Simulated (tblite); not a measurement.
# Geometry relaxation, with input and output: C₈H₆F (charge +1) (part 1 of 2)

System: C₈H₆F, charge +1.
Method: GFN2-xTB geometry optimisation, gas phase (tblite 0.8.0).

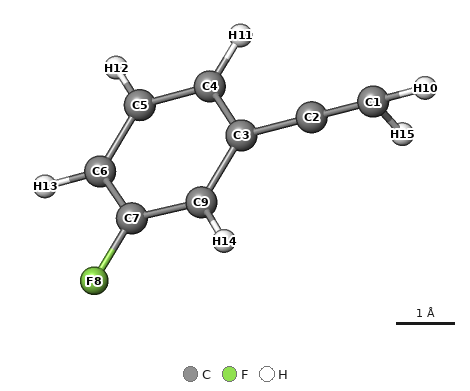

Fig. 1: The structure as given in the input (ball-and-stick view, seen at a tilt; atoms are numbered from 1 in the order of the input). Bond lengths as drawn: C–C 1.24 to 1.44 Å, C–F 1.33 Å and C–H 1.05 to 1.10 Å.

### Input
```
{"job": {"kind": "relax", "xc": "GFN2-xTB", "basis": "xTB"}, "charge": 1, "multiplicity": 1}
C      3.329300    -0.623300     0.175500
C      2.112400    -0.384800     0.087800
C      0.739500    -0.131700     0.032000
C      0.259400     1.128800    -0.471600
C     -1.107000     1.364300    -0.514000
C     -2.040900     0.405100    -0.134300
C     -1.559900    -0.806700     0.338000
F     -2.424800    -1.725900     0.744500
C     -0.196800    -1.104200     0.431200
H      4.357800    -0.818300     0.248300
H      0.979300     1.864500    -0.768300
H     -1.465000     2.325200    -0.899200
H     -3.116800     0.586100    -0.157500
H      0.129800    -2.068700     0.800000
H      3.306100    -1.048400    -0.779400
```

The first line tells a small driver script what to run in tblite; the rest is the geometry in Å.

Machine: 1 CPU thread, shared host.

Launch command:
```bash
OMP_NUM_THREADS=1 python <driver script> task.json out
```

### The program's output
```
step      E/eV     max force
  0    -662.31825    3.140
  1    -662.52544    2.158
  2    -662.70380    3.094
  3    -662.90530    1.961
  4    -663.04078    1.744
  5    -663.16981    0.910
  6    -663.22465    0.895
  7    -663.27074    1.004
  8    -663.30202    0.914
  9    -663.33424    0.441
 10    -663.35749    0.434
 11    -663.37225    0.345
 12    -663.38555    0.314
 13    -663.39964    0.288
 14    -663.41023    0.283
 15    -663.41589    0.181
 16    -663.41956    0.175
 17    -663.42309    0.174
 18    -663.42673    0.133
 19    -663.42965    0.114
 20    -663.43165    0.099
 21    -663.43316    0.106
 22    -663.43457    0.095
 23    -663.43587    0.088
 24    -663.43683    0.080
 25    -663.43756    0.069
 26    -663.43826    0.067
 27    -663.43901    0.092
 28    -663.43979    0.072
 29    -663.44048    0.072
 30    -663.44107    0.069
 31    -663.44166    0.091
 32    -663.44238    0.102
 33    -663.44316    0.066
 34    -663.44381    0.062
 35    -663.44430    0.057
 36    -663.44480    0.065
 37    -663.44552    0.081
 38    -663.44656    0.075
 39    -663.44771    0.076
 40    -663.44873    0.091
 41    -663.44962    0.085
 42    -663.45051    0.069
 43    -663.45137    0.079
 44    -663.45207    0.074
 45    -663.45252    0.064
 46    -663.45282    0.038
 47    -663.45308    0.057
 48    -663.45331    0.040
 49    -663.45346    0.028
 50    -663.45352    0.021
 51    -663.45357    0.018
 52    -663.45362    0.022
 53    -663.45366    0.027
 54    -663.45372    0.026
 55    -663.45377    0.019
 56    -663.45380    0.015
 57    -663.45382    0.014
 58    -663.45384    0.012
 59    -663.45385    0.010
 60    -663.45387    0.011
 61    -663.45389    0.012
 62    -663.45391    0.016
 63    -663.45393    0.011
 64    -663.45394    0.006
```

### Trajectory as extended XYZ (Å, eV, eV/Å), 32 of the 65 frames kept, from step=0 to step=64
```
15
Properties=species:S:1:pos:R:3:forces:R:3 step=0 energy=-662.31825
C     3.3293   -0.6233    0.1755   -0.1200   0.0630   0.0580
C     2.1124   -0.3848    0.0878   -2.0860   0.8590   1.1710
C     0.7395   -0.1317    0.0320    0.4480   0.6240  -0.3220
C     0.2594    1.1288   -0.4716   -0.2950  -0.8500   0.4690
C    -1.1070    1.3643   -0.5140    0.2380   0.5870  -0.4610
C    -2.0409    0.4051   -0.1343    0.0840   0.1890   0.1090
C    -1.5599   -0.8067    0.3380    0.6000  -0.4800   0.2840
F    -2.4248   -1.7259    0.7445    0.0030  -0.0800  -0.0330
C    -0.1968   -1.1042    0.4312   -0.4700  -0.0270  -0.0370
H     4.3578   -0.8183    0.2483    1.0590   0.4950   1.5840
H     0.9793    1.8645   -0.7683    0.0390   0.2260  -0.1020
H    -1.4650    2.3252   -0.8992    0.1870  -0.3910   0.2110
H    -3.1168    0.5861   -0.1575    0.4180  -0.0360  -0.0630
H     0.1298   -2.0687    0.8000   -0.1220   0.1080  -0.0040
H     3.3061   -1.0484   -0.7794    0.0160  -1.2880  -2.8640
15
Properties=species:S:1:pos:R:3:forces:R:3 step=2 energy=-662.70380
C     3.2969   -0.6266    0.1510    2.1240  -1.2950  -1.8390
C     2.0830   -0.3588    0.1409   -1.1340   0.5490   0.6400
C     0.7356   -0.1142    0.0239   -0.1770  -0.5250   0.4660
C     0.2531    1.1110   -0.4595    0.2000   0.9230  -0.3320
C    -1.1019    1.3760   -0.5278   -0.0830  -0.5830   0.1460
C    -2.0293    0.4127   -0.1299    0.3860  -0.1710   0.1260
C    -1.5440   -0.8203    0.3474   -0.4820   0.3560  -0.1060
F    -2.4243   -1.7294    0.7430    0.0230  -0.0530  -0.0220
C    -0.2067   -1.1049    0.4295    0.4770  -0.0290   0.0150
H     4.3913   -0.7940    0.3176   -1.3370   0.7250   0.9760
H     0.9760    1.8686   -0.7703   -0.2840  -0.2150   0.1000
H    -1.4583    2.3149   -0.8929   -0.0250   0.3340  -0.1210
H    -3.1008    0.5848   -0.1600    0.2320  -0.0100  -0.0210
H     0.1248   -2.0639    0.7999   -0.0150   0.0230   0.0210
H     3.3071   -1.0935   -0.8799    0.0960  -0.0270  -0.0480
15
Properties=species:S:1:pos:R:3:forces:R:3 step=4 energy=-663.04078
C     3.3008   -0.6738    0.0465   -0.4490  -0.1830  -0.6120
C     2.0724   -0.3267    0.2157    1.4260  -0.5320  -0.5100
C     0.7252   -0.1133    0.0370    0.4640   0.0280   0.5140
C     0.2508    1.1285   -0.4602    0.2360  -0.0320   0.0390
C    -1.0953    1.3702   -0.5375   -0.2570  -0.0680   0.0900
C    -2.0106    0.4082   -0.1191    0.0450  -0.0220  -0.0690
C    -1.5450   -0.8214    0.3524   -0.2190  -0.0360  -0.0610
F    -2.4226   -1.7341    0.7404   -0.0180  -0.0120  -0.0210
C    -0.2057   -1.1081    0.4303    0.1400   0.0550   0.1350
H     4.3617   -0.7386    0.4259   -1.6870   0.4230   0.1340
H     0.9643    1.8674   -0.7693    0.1460   0.1970  -0.0400
H    -1.4531    2.3182   -0.8921   -0.0600   0.1570  -0.1180
H    -3.0738    0.5832   -0.1631   -0.0600   0.0420   0.0270
H     0.1208   -2.0608    0.8016    0.0970  -0.1800   0.0980
H     3.3127   -1.1366   -0.9753    0.1970   0.1620   0.3940
15
Properties=species:S:1:pos:R:3:forces:R:3 step=6 energy=-663.22465
C     3.2990   -0.7045   -0.0223   -0.2590   0.1770   0.2780
C     2.1064   -0.3356    0.2158   -0.6460  -0.1440  -0.6030
C     0.7523   -0.1097    0.0706    0.0630   0.2050   0.1670
C     0.2583    1.1317   -0.4555    0.2720  -0.2160   0.2560
C    -1.0947    1.3681   -0.5384    0.0700   0.0840   0.0370
C    -2.0072    0.4041   -0.1180    0.1010   0.0760  -0.1040
C    -1.5469   -0.8255    0.3515    0.1920  -0.0680  -0.0150
F    -2.4243   -1.7380    0.7382    0.0260  -0.0140  -0.0520
C    -0.2002   -1.1063    0.4398    0.2530   0.0430   0.2280
H     4.2578   -0.6913    0.4814   -0.3540   0.1290   0.1370
H     0.9678    1.8783   -0.7711    0.0550   0.0740   0.0180
H    -1.4538    2.3256   -0.8978    0.0490  -0.1690  -0.0210
H    -3.0652    0.5850   -0.1629   -0.2180   0.0480   0.0260
H     0.1242   -2.0682    0.8076    0.0260   0.0080   0.0530
H     3.3290   -1.1517   -1.0060    0.3700  -0.2330  -0.4060
15
Properties=species:S:1:pos:R:3:forces:R:3 step=8 energy=-663.30202
C     3.2780   -0.7180   -0.0618    0.2270  -0.1450  -0.2160
C     2.0982   -0.3502    0.1828   -0.8440   0.0380  -0.3480
C     0.7611   -0.0969    0.1026   -0.4030   0.0030  -0.0920
C     0.2737    1.1304   -0.4388   -0.0180   0.2680   0.0860
C    -1.0822    1.3683   -0.5356   -0.0180  -0.0210   0.0780
C    -2.0010    0.4045   -0.1223    0.1130  -0.0660   0.0190
C    -1.5331   -0.8309    0.3505   -0.0750   0.1540   0.0160
F    -2.4217   -1.7408    0.7323    0.1960   0.0640  -0.1170
C    -0.1860   -1.1018    0.4610   -0.0590  -0.0400   0.1970
H     4.1678   -0.6500    0.5316    0.1630  -0.0090   0.0950
H     0.9721    1.8878   -0.7698    0.0250  -0.0820   0.1090
H    -1.4502    2.3204   -0.9034    0.1290  -0.1790  -0.0140
H    -3.0680    0.5882   -0.1612    0.0980  -0.0290   0.0030
H     0.1288   -2.0724    0.8158    0.0780   0.0610   0.0850
H     3.3651   -1.1763   -1.0509    0.3880  -0.0160   0.1000
15
Properties=species:S:1:pos:R:3:forces:R:3 step=10 energy=-663.35749
C     3.2571   -0.7265   -0.0907   -0.0790  -0.1500  -0.4000
C     2.0624   -0.3734    0.1139    0.0130  -0.0030  -0.0290
C     0.7396   -0.0854    0.1219   -0.0420  -0.1270  -0.2460
C     0.2813    1.1454   -0.4178   -0.2350   0.1640   0.0020
C    -1.0716    1.3680   -0.5258   -0.2070   0.0540   0.0270
C    -1.9937    0.4027   -0.1263    0.0190   0.0150   0.1120
C    -1.5235   -0.8268    0.3515   -0.1950   0.0490   0.1600
F    -2.4078   -1.7396    0.7194   -0.0300  -0.0930  -0.0490
C    -0.1819   -1.0986    0.4928   -0.2510   0.0090  -0.0220
H     4.0994   -0.6236    0.5618    0.2490  -0.0210   0.1130
H     0.9813    1.8917   -0.7607    0.0790  -0.0380   0.1230
H    -1.4395    2.3045   -0.9104    0.0190   0.0850  -0.0710
H    -3.0656    0.5887   -0.1593    0.2690  -0.0790  -0.0600
H     0.1397   -2.0726    0.8299    0.0650   0.0910   0.1210
H     3.4253   -1.1922   -1.0673    0.3270   0.0430   0.2190
15
Properties=species:S:1:pos:R:3:forces:R:3 step=12 energy=-663.38555
C     3.2476   -0.7325   -0.1101   -0.0550   0.0410   0.0450
C     2.0445   -0.3865    0.0740    0.2830  -0.0270   0.0570
C     0.7244   -0.0859    0.1145    0.1130  -0.0690  -0.1870
C     0.2735    1.1586   -0.4069   -0.0460  -0.1150  -0.0270
C    -1.0776    1.3728   -0.5194   -0.0290   0.1040   0.0140
C    -1.9900    0.4028   -0.1218   -0.0140   0.0690   0.0930
C    -1.5296   -0.8221    0.3615   -0.0420  -0.1150   0.1780
F    -2.4046   -1.7450    0.7108   -0.2320  -0.1440   0.0280
C    -0.1915   -1.0966    0.5065    0.0000   0.0500  -0.1180
H     4.0808   -0.6175    0.5710   -0.0590  -0.0250  -0.0510
H     0.9899    1.8908   -0.7485   -0.0080  -0.0130   0.1150
H    -1.4343    2.3021   -0.9180   -0.1240   0.2260  -0.0820
H    -3.0526    0.5846   -0.1620   -0.0640  -0.0240  -0.0860
H     0.1481   -2.0661    0.8435   -0.0200   0.1190   0.0910
H     3.4740   -1.1972   -1.0619    0.2960  -0.0770  -0.0690
15
Properties=species:S:1:pos:R:3:forces:R:3 step=14 energy=-663.41023
C     3.2455   -0.7385   -0.1272    0.1730   0.0010   0.0710
C     2.0415   -0.3971    0.0451   -0.0370   0.0260   0.0170
C     0.7182   -0.0925    0.0925    0.1200  -0.0260  -0.0020
C     0.2642    1.1636   -0.4011    0.0630  -0.1480  -0.1030
C    -1.0872    1.3860   -0.5133    0.1210  -0.0070   0.0450
C    -1.9879    0.4051   -0.1093   -0.0700   0.0780   0.0030
C    -1.5415   -0.8233    0.3824    0.0910  -0.0690   0.0030
F    -2.4177   -1.7590    0.7053   -0.1060   0.0620   0.0550
C    -0.2003   -1.0932    0.5095    0.0930   0.0080  -0.0800
H     4.0630   -0.6149    0.5747   -0.0950  -0.0010  -0.0200
H     0.9958    1.8880   -0.7284   -0.0710   0.0260   0.0580
H    -1.4384    2.3154   -0.9296   -0.1160   0.0510   0.0540
H    -3.0455    0.5789   -0.1714   -0.2750   0.0210  -0.0620
H     0.1539   -2.0506    0.8623   -0.0490   0.0350   0.0450
H     3.5389   -1.2058   -1.0587    0.1580  -0.0540  -0.0840
15
Properties=species:S:1:pos:R:3:forces:R:3 step=17 energy=-663.42309
C     3.2523   -0.7462   -0.1441    0.0040  -0.0250  -0.0690
C     2.0462   -0.4055    0.0253    0.0490  -0.0410  -0.0600
C     0.7253   -0.0974    0.0862   -0.0260  -0.0310  -0.0330
C     0.2660    1.1562   -0.4062   -0.0430   0.0270  -0.0180
C    -1.0860    1.3904   -0.5064   -0.0780  -0.0730  -0.0060
C    -1.9946    0.4101   -0.1036   -0.0480  -0.0150  -0.0490
C    -1.5423   -0.8235    0.3884   -0.0340   0.1080  -0.0940
F    -2.4289   -1.7557    0.7073    0.0740   0.1380   0.0480
C    -0.1982   -1.0921    0.5080   -0.0560  -0.0100  -0.0040
H     4.0346   -0.6066    0.5860    0.1020   0.0060   0.0820
H     0.9935    1.8914   -0.7137   -0.0290   0.0260  -0.0160
H    -1.4481    2.3210   -0.9266    0.0230  -0.0950   0.1440
H    -3.0614    0.5776   -0.1809    0.0470  -0.0080   0.0030
H     0.1536   -2.0424    0.8778   -0.0300  -0.0310   0.0190
H     3.5907   -1.2151   -1.0642    0.0460   0.0270   0.0530
15
Properties=species:S:1:pos:R:3:forces:R:3 step=19 energy=-663.42965
C     3.2606   -0.7495   -0.1507   -0.0600   0.0080  -0.0120
C     2.0507   -0.4132    0.0085    0.0600  -0.0440  -0.0340
C     0.7291   -0.1032    0.0784   -0.0370  -0.0210  -0.0910
C     0.2642    1.1504   -0.4127   -0.0320   0.0460   0.0650
C    -1.0889    1.3863   -0.5023   -0.0450  -0.0160  -0.0440
C    -2.0044    0.4132   -0.1056    0.0310  -0.0580  -0.0700
C    -1.5433   -0.8160    0.3832   -0.0250   0.0080  -0.0050
F    -2.4307   -1.7404    0.7142    0.0140   0.0140   0.0710
C    -0.1998   -1.0922    0.5045   -0.0300   0.0170  -0.0030
H     4.0312   -0.6053    0.5931    0.0720   0.0120   0.0650
H     0.9883    1.8956   -0.7067   -0.0440  -0.0120  -0.0470
H    -1.4540    2.3168   -0.9111    0.0300   0.0290   0.0780
H    -3.0728    0.5767   -0.1868    0.1110  -0.0020   0.0260
H     0.1492   -2.0399    0.8878   -0.0660   0.0020  -0.0220
H     3.6232   -1.2170   -1.0609    0.0200   0.0180   0.0230
15
Properties=species:S:1:pos:R:3:forces:R:3 step=21 energy=-663.43316
C     3.2661   -0.7489   -0.1481    0.0210   0.0150   0.0560
C     2.0540   -0.4172    0.0020   -0.0380  -0.0060  -0.0120
C     0.7291   -0.1087    0.0654    0.0110  -0.0050  -0.0380
C     0.2601    1.1488   -0.4143    0.0290  -0.0070   0.0240
C    -1.0930    1.3833   -0.5031    0.0360   0.0380  -0.0250
C    -2.0082    0.4119   -0.1108    0.0450  -0.0410  -0.0520
C    -1.5457   -0.8124    0.3806    0.0190  -0.0720   0.0320
F    -2.4319   -1.7317    0.7236   -0.0340  -0.0510   0.0860
C    -0.2028   -1.0918    0.4995    0.0220   0.0050  -0.0220
H     4.0436   -0.6086    0.5947   -0.0460   0.0180   0.0150
H     0.9820    1.8964   -0.7063   -0.0330  -0.0020  -0.0480
H    -1.4562    2.3178   -0.8974    0.0040   0.0970   0.0240
H    -3.0735    0.5761   -0.1886    0.0110   0.0110   0.0120
H     0.1418   -2.0379    0.8904   -0.0590  -0.0030  -0.0340
H     3.6372   -1.2149   -1.0547    0.0110   0.0030  -0.0190
15
Properties=species:S:1:pos:R:3:forces:R:3 step=23 energy=-663.43587
C     3.2703   -0.7483   -0.1451    0.0500   0.0000   0.0310
C     2.0560   -0.4210   -0.0030   -0.0630   0.0160  -0.0060
C     0.7299   -0.1130    0.0542    0.0130  -0.0030   0.0200
C     0.2588    1.1479   -0.4139    0.0310  -0.0190  -0.0640
C    -1.0938    1.3829   -0.5056    0.0280   0.0340   0.0190
C    -2.0073    0.4075   -0.1189    0.0080   0.0100   0.0090
C    -1.5469   -0.8142    0.3799    0.0040  -0.0320   0.0070
F    -2.4339   -1.7281    0.7374    0.0010  -0.0300   0.0620
C    -0.2038   -1.0916    0.4946    0.0050  -0.0340  -0.0320
H     4.0477   -0.6082    0.5996   -0.0860   0.0170  -0.0030
H     0.9751    1.8973   -0.7106    0.0200   0.0180  -0.0310
H    -1.4567    2.3251   -0.8846    0.0130   0.0450   0.0110
H    -3.0717    0.5764   -0.1887   -0.0230   0.0020  -0.0120
H     0.1319   -2.0377    0.8894    0.0020  -0.0400  -0.0190
H     3.6470   -1.2129   -1.0517   -0.0020   0.0150   0.0090
15
Properties=species:S:1:pos:R:3:forces:R:3 step=25 energy=-663.43756
C     3.2719   -0.7495   -0.1468   -0.0370   0.0050  -0.0150
C     2.0555   -0.4250   -0.0109   -0.0010   0.0080   0.0030
C     0.7312   -0.1150    0.0509   -0.0330  -0.0110  -0.0120
C     0.2606    1.1471   -0.4159   -0.0050  -0.0010  -0.0690
C    -1.0920    1.3842   -0.5056   -0.0130  -0.0010   0.0270
C    -2.0058    0.4051   -0.1238   -0.0100   0.0310   0.0570
C    -1.5469   -0.8169    0.3796   -0.0160   0.0280  -0.0070
F    -2.4341   -1.7273    0.7494    0.0370   0.0110   0.0220
C    -0.2035   -1.0935    0.4918   -0.0200  -0.0370  -0.0280
H     4.0358   -0.6028    0.6077   -0.0220   0.0110   0.0220
H     0.9727    1.8998   -0.7152    0.0410  -0.0040  -0.0140
H    -1.4554    2.3316   -0.8760    0.0300  -0.0180   0.0150
H    -3.0711    0.5770   -0.1893    0.0130  -0.0080  -0.0190
H     0.1265   -2.0406    0.8884    0.0370  -0.0360  -0.0170
H     3.6571   -1.2121   -1.0513   -0.0020   0.0230   0.0350
15
Properties=species:S:1:pos:R:3:forces:R:3 step=27 energy=-663.43901
C     3.2709   -0.7501   -0.1490   -0.0890   0.0230  -0.0100
C     2.0530   -0.4282   -0.0194    0.0290  -0.0040   0.0110
C     0.7298   -0.1173    0.0470   -0.0420  -0.0160  -0.0650
C     0.2620    1.1460   -0.4224   -0.0140  -0.0040  -0.0020
C    -1.0908    1.3858   -0.5030   -0.0120  -0.0180   0.0040
C    -2.0052    0.4058   -0.1228   -0.0020   0.0150   0.0530
C    -1.5476   -0.8176    0.3797    0.0020   0.0290   0.0140
F    -2.4319   -1.7265    0.7605    0.0180   0.0300  -0.0080
C    -0.2043   -1.0975    0.4878    0.0020  -0.0030  -0.0150
H     4.0215   -0.5972    0.6155    0.0300   0.0100   0.0460
H     0.9744    1.9013   -0.7194    0.0160  -0.0520  -0.0070
H    -1.4522    2.3359   -0.8686    0.0160  -0.0280   0.0110
H    -3.0705    0.5768   -0.1915    0.0130   0.0010  -0.0040
H     0.1254   -2.0453    0.8867    0.0270   0.0080  -0.0400
H     3.6679   -1.2099   -1.0482    0.0070   0.0090   0.0120
15
Properties=species:S:1:pos:R:3:forces:R:3 step=29 energy=-663.44048
C     3.2687   -0.7476   -0.1465   -0.0130   0.0200   0.0240
C     2.0497   -0.4299   -0.0250    0.0020  -0.0060  -0.0020
C     0.7257   -0.1223    0.0346    0.0060  -0.0110  -0.0480
C     0.2615    1.1436   -0.4311   -0.0030  -0.0180   0.0440
C    -1.0910    1.3867   -0.5003    0.0100  -0.0080  -0.0100
C    -2.0052    0.4078   -0.1182    0.0020  -0.0050   0.0090
C    -1.5486   -0.8167    0.3813    0.0210   0.0010   0.0360
F    -2.4293   -1.7233    0.7738   -0.0280   0.0250  -0.0200
C    -0.2061   -1.1022    0.4799    0.0250   0.0230   0.0010
H     4.0157   -0.5941    0.6225    0.0090   0.0150   0.0420
H     0.9767    1.8983   -0.7252   -0.0080  -0.0700  -0.0140
H    -1.4482    2.3399   -0.8587   -0.0200  -0.0060  -0.0070
H    -3.0694    0.5766   -0.1943   -0.0210   0.0190   0.0270
H     0.1251   -2.0495    0.8807    0.0130   0.0290  -0.0610
H     3.6770   -1.2050   -1.0406    0.0050  -0.0070  -0.0220
15
Properties=species:S:1:pos:R:3:forces:R:3 step=31 energy=-663.44166
C     3.2680   -0.7441   -0.1414    0.0860  -0.0050   0.0280
C     2.0482   -0.4307   -0.0269   -0.0150  -0.0060  -0.0250
C     0.7231   -0.1274    0.0215    0.0380  -0.0030   0.0210
C     0.2605    1.1404   -0.4357   -0.0030  -0.0120   0.0150
C    -1.0912    1.3864   -0.4992    0.0000   0.0080   0.0030
C    -2.0055    0.4090   -0.1142   -0.0080   0.0000  -0.0180
C    -1.5483   -0.8154    0.3844   -0.0060   0.0020   0.0210
F    -2.4291   -1.7187    0.7830   -0.0380   0.0070  -0.0140
C    -0.2064   -1.1045    0.4727    0.0000   0.0080   0.0060
H     4.0152   -0.5921    0.6292   -0.0270   0.0150   0.0190
H     0.9777    1.8909   -0.7314    0.0050  -0.0310  -0.0240
H    -1.4465    2.3424   -0.8508   -0.0320   0.0020  -0.0210
H    -3.0695    0.5778   -0.1941   -0.0180   0.0190   0.0480
H     0.1257   -2.0514    0.8709    0.0200  -0.0040  -0.0490
H     3.6807   -1.2004   -1.0350   -0.0020   0.0000  -0.0100
15
Properties=species:S:1:pos:R:3:forces:R:3 step=33 energy=-663.44316
C     3.2699   -0.7412   -0.1373    0.0640  -0.0170  -0.0020
C     2.0474   -0.4341   -0.0344    0.0150  -0.0100  -0.0270
C     0.7227   -0.1332    0.0092    0.0120   0.0070   0.0630
C     0.2600    1.1359   -0.4393   -0.0100   0.0100  -0.0350
C    -1.0908    1.3866   -0.4972   -0.0180   0.0140   0.0100
C    -2.0061    0.4106   -0.1101   -0.0080   0.0150  -0.0050
C    -1.5478   -0.8134    0.3900   -0.0420   0.0100  -0.0160
F    -2.4313   -1.7122    0.7926   -0.0170  -0.0060  -0.0050
C    -0.2062   -1.1065    0.4659   -0.0370  -0.0240   0.0030
H     4.0047   -0.5847    0.6436    0.0010   0.0070   0.0090
H     0.9802    1.8790   -0.7415    0.0170   0.0270  -0.0290
H    -1.4464    2.3446   -0.8436   -0.0200  -0.0060  -0.0270
H    -3.0709    0.5811   -0.1894    0.0160   0.0080   0.0580
H     0.1292   -2.0548    0.8544    0.0130  -0.0450  -0.0190
H     3.6880   -1.1956   -1.0301    0.0150   0.0090   0.0210
```

Cost: the GFN2-xTB geometry optimisation behind this (15 atoms in its input) took 0.74 s on one thread of Arm Neoverse V1. The machine was shared with other jobs, which can slow a run.
